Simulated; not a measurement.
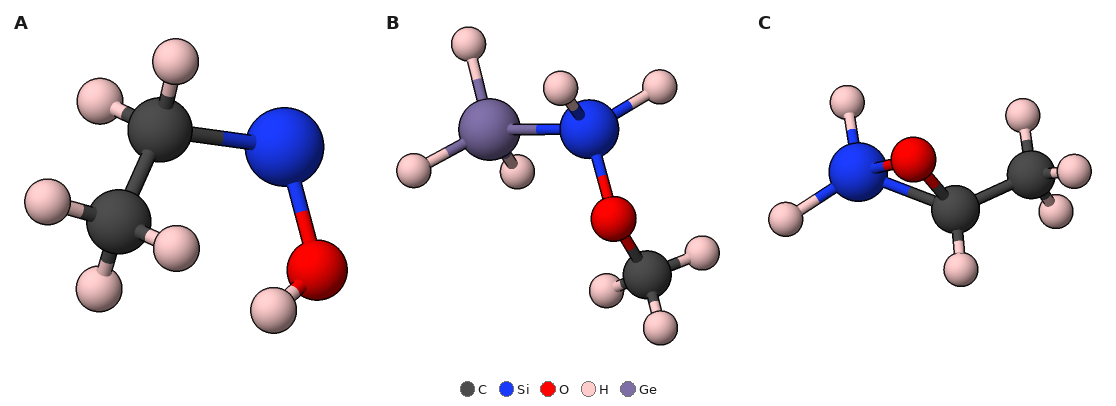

The picture comes from a calculation with the program.

Q: Match each picture to its SMILES.
(1) CC[Si]O
(2) CO[SiH2][GeH3]
(3) C[C@H]1O[SiH2]1

A: A is (1), B is (2), C is (3).

Timing: 3 timed runs behind this took 14 to 44 s of wall time each, on 2 to 4 threads of various Arm Neoverse and Intel Xeon processors. Shared hosts; development build.
